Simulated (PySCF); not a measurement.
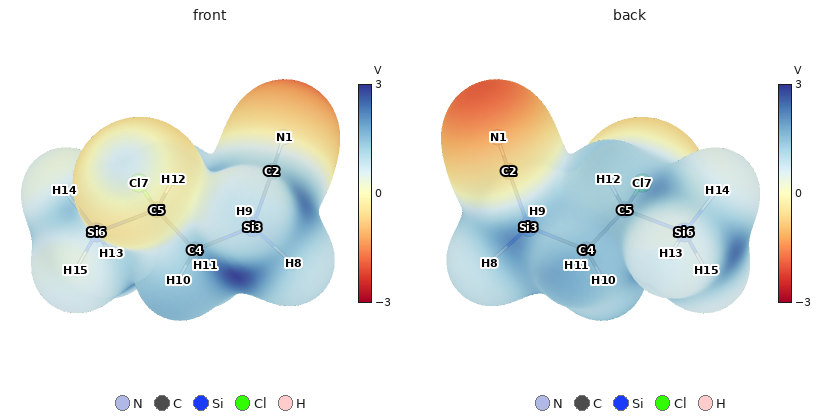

Figure. C3H8ClNSi2. The molecular electrostatic potential painted on the density surface at 0.004 e/bohr³, seen from the front and from behind; the colour scale runs from red (negative) to blue (positive).

Geometry: GFN2-xTB.

These are results of PBE0/pcSseg-1, SCF density, gas phase, non-relativistic (PySCF 2.14.0), not measurements.

```yaml
atoms:
  - { symbol: N, position_ang: [2.9948, 1.9419, -0.4727] }
  - { symbol: C, position_ang: [2.6070, 0.8644, -0.4415] }
  - { symbol: Si, position_ang: [1.9301, -0.8778, -0.3931] }
  - { symbol: C, position_ang: [0.0383, -0.6573, -0.5282] }
  - { symbol: C, position_ang: [-0.5280, 0.3473, 0.4599] }
  - { symbol: Si, position_ang: [-2.4341, 0.5323, 0.4008] }
  - { symbol: Cl, position_ang: [-0.1113, -0.1704, 2.1309] }
  - { symbol: H, position_ang: [2.4483, -1.5612, -1.5811] }
  - { symbol: H, position_ang: [2.3723, -1.4912, 0.8548] }
  - { symbol: H, position_ang: [-0.4553, -1.6208, -0.3875] }
  - { symbol: H, position_ang: [-0.2248, -0.3144, -1.5320] }
  - { symbol: H, position_ang: [-0.0277, 1.3100, 0.3327] }
  - { symbol: H, position_ang: [-2.7821, 0.9758, -0.9507] }
  - { symbol: H, position_ang: [-2.8250, 1.5121, 1.4076] }
  - { symbol: H, position_ang: [-3.0068, -0.7829, 0.6783] }
```

Q: Where is the surface potential most negative and most positive?

A: The most negative region (about −1.9 V) lies over N1, the most positive (about +2.7 V) over Si3. Cl7 shows a σ-hole: about +0.7 V at the tip opposite its bond, against about −0.2 V on its flanks. N1 is a likely acceptor of a hydrogen bond.

Q: How polar is the molecule by this calculation?

A: Its dipole moment is 3.93 D.

The PBE0/pcSseg-1 NMR shielding run behind this (15 atoms in its input) took 58 s of wall time on one thread of Arm Neoverse N1, with a peak memory of 0.82 GiB. The host was shared, so the time is rough.
